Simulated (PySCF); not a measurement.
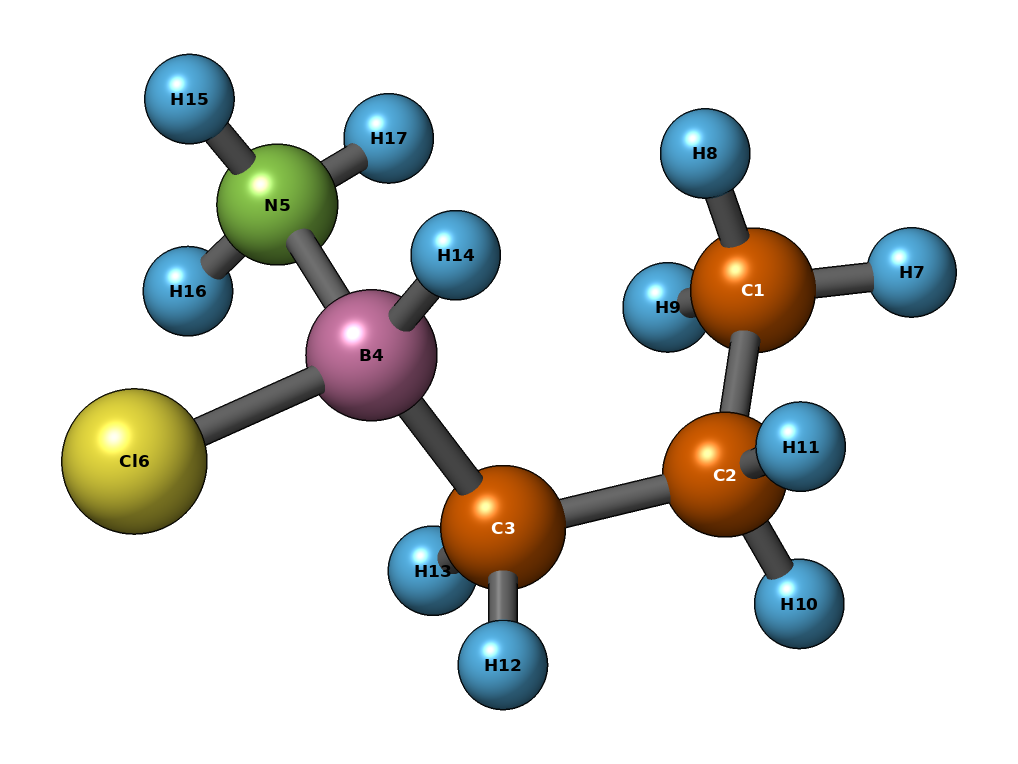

Every bond is drawn as one stick. The computed structure is the end point of a GFN2-xTB optimisation. No frequency run is at hand to confirm it as a minimum. Method: PBE0/pcSseg-1 (PySCF 2.14.0).

Which bond between heavy atoms has the lowest Mayer bond order?

Answer. B4–N5, 0.59, at 1.639 Å.

List the Mayer bond orders of C1–C2, C2–C3, C3–B4, B4–N5, B4–Cl6 (bonds between heavy atoms, one of each equivalent set).

```csv
bond,Mayer order,length (Å)
C1–C2,1.05,1.526
C2–C3,1.05,1.534
C3–B4,0.96,1.620
B4–N5,0.59,1.639
B4–Cl6,0.90,1.860
```

The geometry is semi-empirical. Around B such bond lengths and angles can be off by a tenth of an ångström or more and by several degrees, and values that hang on the shape move with them.

Run time: the PBE0/pcSseg-1 NMR shielding run behind this (17 atoms in its input) needed 29 s on one thread of Arm Neoverse V1, with a peak memory of 0.75 GiB. The host was shared with other jobs, which can slow a run.
